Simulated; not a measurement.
# LiMg+ (triplet): energies up the ladder

The task, for LiMg+ (triplet): energies up the ladder. Charge +1. Spin multiplicity 3.

Program: an electronic-structure code. Level of theory: the levels named in each step. These are calculated values, not measurements.

8 further runs of the same task are left out: 8 for a known fault of the program.

**1. The starting structure**

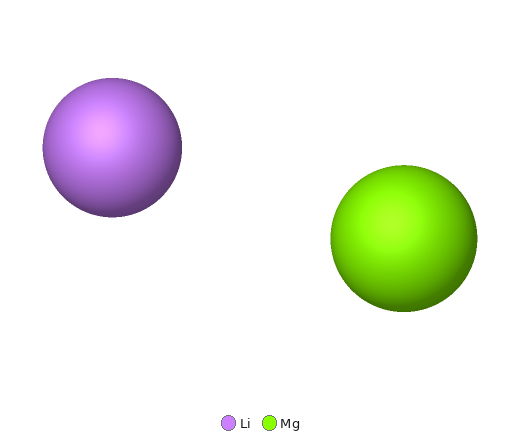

Start, viewed from a chosen angle; lithium purple, magnesium green.

Coordinates:

```xyz
2

Li    0.0000    0.0000   -0.4549
Mg    0.0000    0.0000    3.1845
```

**2. Single point, wB97M-V/def2-TZVPP**

input.yaml reads:

```yaml
crystal:
  periodic: [false, false, false]
  atoms:
    - { symbol: Li, position_ang: [0.0, 0.0, -0.45492596] }
    - { symbol: Mg, position_ang: [0.0, 0.0, 3.18454596] }
magnetization:
  spin_polarized: true
  initial_magnetization: 2
total_charge: 1
basis:
  gaussian: { orbitals: def2-TZVPP }
hamiltonian:
  xc: { name: wB97M-V }
```

Launch:

```sh
> dft run input.yaml --threads 1 --pin off --max-ram 2560MiB --backend cpu --events-out ev --progress --plain --runs-dir out
```

The program printed:

```text
Warning: RAYON_NUM_THREADS=1 ignored (pool sized by the plan → 1); use --threads N
Engine: dft, x86_64-unknown-linux-gnu
Functional definition: wB97M-V
  parameter omega = 0.3/bohr
  parameter cx = 0.15
  parameter cx01 = 1.007
  parameter cx10 = 0.259
  parameter css00 = 0.443
  parameter css04 = -1.437
  parameter css10 = -4.535
  parameter css20 = -3.390
  parameter css43 = 4.278
  parameter cos00 = 1.000
  parameter cos10 = 1.358
  parameter cos20 = 2.924
  parameter cos21 = -8.812
  parameter cos60 = -1.390
  parameter cos61 = 9.142
  parameter b = 6.0
  parameter c = 0.01
  gx(w, u) = 1 - cx + cx01*u + cx10*w
  gss(w, u) = css00 + css04*u^4 + css10*w + css20*w^2 + css43*w^4*u^3
  gos(w, u) = cos00 + cos10*w + (cos20 + cos21*u)*w^2 + (cos60 + cos61*u)*w^6
  exchange = spin_sum(e_x_unif_sr(omega)*gx(b97_w, b97_u_x)) + cx*exact_x_sr(omega) + exact_x_lr(omega)
  correlation = spin_sum(e_c_pw_mod_same_spin*gss(b97_w, b97_u_same))
      + integral(e_c_pw_mod_opposite_spin*gos(b97_w_opposite, b97_u_opposite)) + vv10(b, c)
433 factors; their error is unknown
138 factors; integrals over basis functions are off by at most 8.4e-5 eV
mean field evaluation 1: about -5639.9699 eV, gradient 2.5e0 eV
mean field evaluation 2: about -5640.1641 eV, gradient 1.2e0 eV
mean field evaluation 4: about -5640.2125 eV, gradient 1.9e-1 eV
mean field evaluation 8: about -5640.2260 eV, gradient 7.9e-3 eV
mean field evaluation 16: about -5640.2260 eV, gradient 6.4e-5 eV
mean field -5640.22600019 eV, -207.2744824246 hartree, gradient 6.4e-5 eV, S^2 2.000034; 1 other end points of the search recorded, 0 dependent functions left out
reference -5640.22604651 eV, -207.2744841269 hartree; 8, 6 occupied and 43, 45 virtual orbitals, 433 factors
Total energy: -5640.22604651 eV, -207.2744841269 hartree
```

Run time: 10 s. Hardware: 1 thread of Intel Xeon at 2.50GHz (Skylake/Cascade Lake), shared host; peak memory 0.2 GiB.

**3. Single point, B2PLYP/def2-TZVPP**

input.yaml, as its differences from that of step 2:

```diff
@@ -12,2 +12,2 @@
 hamiltonian:
-  xc: { name: wB97M-V }
+  xc: { name: B2PLYP }
```

Launch:

```sh
> dft run input.yaml --threads 1 --pin off --max-ram 2560MiB --backend cpu --events-out ev --progress --plain --runs-dir out
```

The program printed:

```text
Warning: RAYON_NUM_THREADS=1 ignored (pool sized by the plan → 1); use --threads N
Engine: dft, x86_64-unknown-linux-gnu
Functional definition: B2PLYP
  parameter a = 0.53
  parameter c = 0.27
  exchange = (1 - a)*b88_x + a*exact_x
  correlation = (1 - c)*lyp_c + c*(mp2_os + mp2_ss)
428 factors; integrals over basis functions are off by at most 4.0e-4 eV
mean field evaluation 1: about -5637.3448 eV, gradient 1.8e0 eV
mean field evaluation 2: about -5637.3458 eV, gradient 1.8e0 eV
mean field evaluation 4: about -5637.5561 eV, gradient 3.4e-1 eV
mean field evaluation 8: about -5637.5620 eV, gradient 2.0e-2 eV
mean field evaluation 16: about -5637.5621 eV, gradient 2.7e-6 eV
mean field -5637.56205544 eV, -207.1765842607 hartree, gradient 2.7e-6 eV, S^2 2.000023; 2 other end points of the search recorded, 0 dependent functions left out
1 core orbitals not correlated: weight in the atoms' cores, before any rotation towards them, 1.000 or more for the frozen orbitals, at most 0.000 for the correlated occupied ones
reference -5637.56222945 eV, -207.1765906554 hartree; 7, 5 occupied and 43, 45 virtual orbitals, 428 factors
second order -5.79980732 eV of doubles, -0.00000000 eV of singles
Total energy: -5639.12817743 eV, -207.2341381821 hartree
```

Run time: 4.1 s. Hardware: 1 thread of Intel Xeon at 2.50GHz (Skylake/Cascade Lake), shared host; peak memory 0.1 GiB.

**4. Single point, LDA/def2-TZVPP**

input.yaml, as its differences from that of step 3:

```diff
@@ -12,2 +12,2 @@
 hamiltonian:
-  xc: { name: B2PLYP }
+  xc: lda
```

Launch:

```sh
> dft run input.yaml --threads 1 --pin off --max-ram 2560MiB --backend cpu --events-out ev --progress --plain --runs-dir out
```

The program printed:

```text
Warning: RAYON_NUM_THREADS=1 ignored (pool sized by the plan → 1); use --threads N
Engine: dft, x86_64-unknown-linux-gnu
Functional definition: SPW92
  exchange = slater_x
  correlation = pw_c
433 factors; their error is unknown
mean field evaluation 1: about -5611.3523 eV, gradient 2.8e0 eV
mean field evaluation 2: about -5611.3862 eV, gradient 1.2e0 eV
mean field evaluation 4: about -5611.3959 eV, gradient 1.3e-1 eV
mean field evaluation 8: about -5611.3902 eV, gradient 1.7e-3 eV
mean field evaluation 16: about -5610.1135 eV, gradient 2.0e0 eV
mean field -5611.39018867 eV, -206.2147858968 hartree, gradient 7.0e-5 eV, S^2 2.000060; 0 other end points of the search recorded, 0 dependent functions left out
reference -5611.39024067 eV, -206.2147878076 hartree; 8, 6 occupied and 43, 45 virtual orbitals, 433 factors
Total energy: -5611.39024067 eV, -206.2147878076 hartree
```

Wall time 1.5 s (1 thread of Intel Xeon at 2.50GHz (Skylake/Cascade Lake), shared host); peak memory 0.097 GiB.

**5. Single point, CCSD(T)/def2-TZVPP**

input.yaml, as its differences from that of step 4:

```diff
@@ -11,3 +11,5 @@
   gaussian: { orbitals: def2-TZVPP }
-hamiltonian:
-  xc: lda
+correlation:
+  method: ccsd_t
+scf:
+  omitted_lower_state_checks: [cluster_reference]
```

Launch:

```sh
> dft run input.yaml --threads 1 --pin off --max-ram 2560MiB --backend cpu --events-out ev --progress --plain --runs-dir out
```

The program printed:

```text
Warning: RAYON_NUM_THREADS=1 ignored (pool sized by the plan → 1); use --threads N
Engine: dft, x86_64-unknown-linux-gnu
Functional definition: HF
  exchange = exact_x
  correlation = 0
these checks for a lower state are left out or cut short: cluster_reference
428 factors; integrals over basis functions are off by at most 4.0e-4 eV
mean field evaluation 1: about -5627.5196 eV, gradient 2.4e0 eV
mean field evaluation 2: about -5627.5213 eV, gradient 2.4e0 eV
mean field evaluation 4: about -5627.9940 eV, gradient 7.8e-1 eV
mean field evaluation 8: about -5628.0452 eV, gradient 8.7e-3 eV
mean field evaluation 16: about -5627.3858 eV, gradient 2.5e0 eV
mean field evaluation 32: about -5626.8527 eV, gradient 2.4e-1 eV
mean field -5628.04515595 eV, -206.8268446552 hartree, gradient 1.0e-6 eV, S^2 2.000053; 5 other end points of the search recorded, 0 dependent functions left out
1 core orbitals not correlated: weight in the atoms' cores, before any rotation towards them, 1.000 or more for the frozen orbitals, at most 0.000 for the correlated occupied ones
reference -5628.04515595 eV, -206.8268446552 hartree; 7, 5 occupied and 43, 45 virtual orbitals, 428 factors
second order -5.25067049 eV of doubles, -0.00000000 eV of singles
cycle   1  -5.48010520 eV  change   -2.3e-1 eV  update   2.7e-2
cycle   2  -5.54676162 eV  change   -6.7e-2 eV  update   1.1e-2
cycle   3  -5.54777719 eV  change   -1.0e-3 eV  update   4.5e-3
cycle   4  -5.54406232 eV  change    3.7e-3 eV  update   1.2e-3
cycle   5  -5.54481464 eV  change   -7.5e-4 eV  update   3.8e-4
cycle   6  -5.54495841 eV  change   -1.4e-4 eV  update   1.4e-4
cycle   7  -5.54487897 eV  change    7.9e-5 eV  update   5.7e-5
cycle   8  -5.54488800 eV  change   -9.0e-6 eV  update   1.5e-5
perturbative correction -0.03388220 eV, -0.0012451481 hartree
Total energy: -5633.62392615 eV, -207.0318606787 hartree
Checks for a lower state left out: cluster_reference
```

Wall time 6.3 s (1 thread of Intel Xeon at 2.50GHz (Skylake/Cascade Lake), shared host); peak memory 0.15 GiB.

**6. Single point, CCSD(T)/def2-QZVPP**

input.yaml, as its differences from that of step 5:

```diff
@@ -10,3 +10,3 @@
 basis:
-  gaussian: { orbitals: def2-TZVPP }
+  gaussian: { orbitals: def2-QZVPP.json }
 correlation:
```

Launch:

```sh
> dft run input.yaml --threads 1 --pin off --max-ram 2560MiB --backend cpu --events-out ev --progress --plain --runs-dir out
```

The program printed:

```text
Warning: RAYON_NUM_THREADS=1 ignored (pool sized by the plan → 1); use --threads N
Engine: dft, x86_64-unknown-linux-gnu
Functional definition: HF
  exchange = exact_x
  correlation = 0
these checks for a lower state are left out or cut short: cluster_reference
617 factors; integrals over basis functions are off by at most 7.9e-4 eV
mean field evaluation 1: about -5627.7456 eV, gradient 2.5e0 eV
mean field evaluation 2: about -5627.7466 eV, gradient 2.5e0 eV
mean field evaluation 4: about -5628.2549 eV, gradient 8.8e-1 eV
mean field evaluation 8: about -5628.3193 eV, gradient 1.4e-2 eV
mean field evaluation 16: about -5627.6362 eV, gradient 2.8e0 eV
mean field evaluation 32: about -5627.1066 eV, gradient 3.0e-1 eV
mean field -5628.31930772 eV, -206.8369195469 hartree, gradient 1.9e-6 eV, S^2 2.000054; 5 other end points of the search recorded, 0 dependent functions left out
1 core orbitals not correlated: weight in the atoms' cores, before any rotation towards them, 1.000 or more for the frozen orbitals, at most 0.000 for the correlated occupied ones
reference -5628.31930772 eV, -206.8369195469 hartree; 7, 5 occupied and 90, 92 virtual orbitals, 617 factors
second order -6.16782255 eV of doubles, -0.00000000 eV of singles
cycle   1  -6.45929135 eV  change   -2.9e-1 eV  update   2.8e-2
cycle   2  -6.53595184 eV  change   -7.7e-2 eV  update   1.2e-2
cycle   3  -6.53441129 eV  change    1.5e-3 eV  update   4.7e-3
cycle   4  -6.52999550 eV  change    4.4e-3 eV  update   1.4e-3
cycle   5  -6.53150599 eV  change   -1.5e-3 eV  update   5.3e-4
cycle   6  -6.53144095 eV  change    6.5e-5 eV  update   1.7e-4
cycle   7  -6.53134299 eV  change    9.8e-5 eV  update   6.8e-5
cycle   8  -6.53138569 eV  change   -4.3e-5 eV  update   1.8e-5
cycle   9  -6.53138641 eV  change   -7.2e-7 eV  update   4.8e-6
perturbative correction -0.05964425 eV, -0.0021918859 hartree
Total energy: -5634.91033838 eV, -207.0791354561 hartree
Checks for a lower state left out: cluster_reference
```

It took 20 s on 1 thread of Intel Xeon at 2.50GHz (Skylake/Cascade Lake), shared host; peak memory 0.5 GiB.

**7. Extrapolation to the basis-set limit**

CCSD(T)/CBS estimate, frozen core: CCSD(T) correlation extrapolated, from def2-TZVPP and def2-QZVPP: mean field -5628.3571 eV, total -5635.6979 eV. The exponents are 7.88 (mean field) and 2.97 (correlation).

**8. Total energies**

```
             level  energy (eV)  CPU time
wB97M-V/def2-TZVPP   -5640.2260     7.8 s
 B2PLYP/def2-TZVPP   -5639.1282     2.8 s
    LDA/def2-TZVPP   -5611.3902       1 s
CCSD(T)/def2-TZVPP   -5633.6239     4.2 s
CCSD(T)/def2-QZVPP   -5634.9103      16 s
       CCSD(T)/CBS   -5635.6979         -
```

**9. Summary of results**

```
             quantity         value
energy at CCSD(T)/CBS  -5635.698 eV
```

**Reading.** These totals serve in differences with atoms or fragments at the same level; alone they don't rank the methods.
